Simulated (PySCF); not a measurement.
# CH9OPSi2: the cost of one run

Computed with PySCF 2.14.0, with density-fitted response routines of our own, on a single molecule in the gas phase. Atoms are numbered from 0 throughout.

## Step 1: The molecule as given

14 atoms, charge 0, multiplicity 1; geometry from: GFN2-xTB. The atoms were then displaced at random by about 0.01 Å, so the start is not that level's minimum.

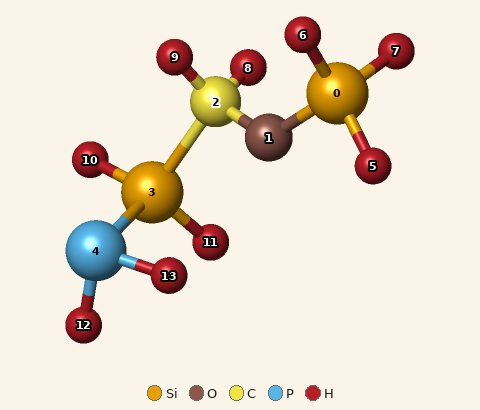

As it starts; silicon amber, oxygen brown, carbon yellow, phosphorus blue, hydrogen red, atoms numbered.

## Step 2: Relaxing the molecule at PBE0-D3(BJ)/def2-SVP

The job: settings as JSON, then the geometry in Å.

```
{"job": {"xc": "PBE0", "basis": "def2-SVP", "d3": "d3bj", "grid": 1, "shake": 0.01, "kind": "geom"}, "charge": 0, "multiplicity": 1}
Si    -2.354410     0.630950     0.274770
O     -0.852210     0.207670    -0.041580
C     -0.171080    -0.925760     0.416690
Si     1.587040    -0.850630    -0.433660
P      2.393480     1.116160     0.175030
H     -2.444220     1.839990    -0.580420
H     -2.558620     0.938060     1.695890
H     -3.295120    -0.398730    -0.122310
H     -0.711620    -1.824000     0.196010
H     -0.071440    -0.887300     1.525830
H      2.406060    -1.933370     0.079330
H      1.344590    -1.028300    -1.864340
H      3.285190     1.224960    -0.859130
H      1.435210     1.875220    -0.484820
```

Run with:

```sh
$ OMP_NUM_THREADS=1 python probes_run.py task.json out
```

This one command runs all jobs of the session in turn.

**Question.** How long does this first job take on 1 thread of Arm Neoverse V1, shared host, and how much memory does it need?

About 88 s, with a peak of 0.53 GiB.
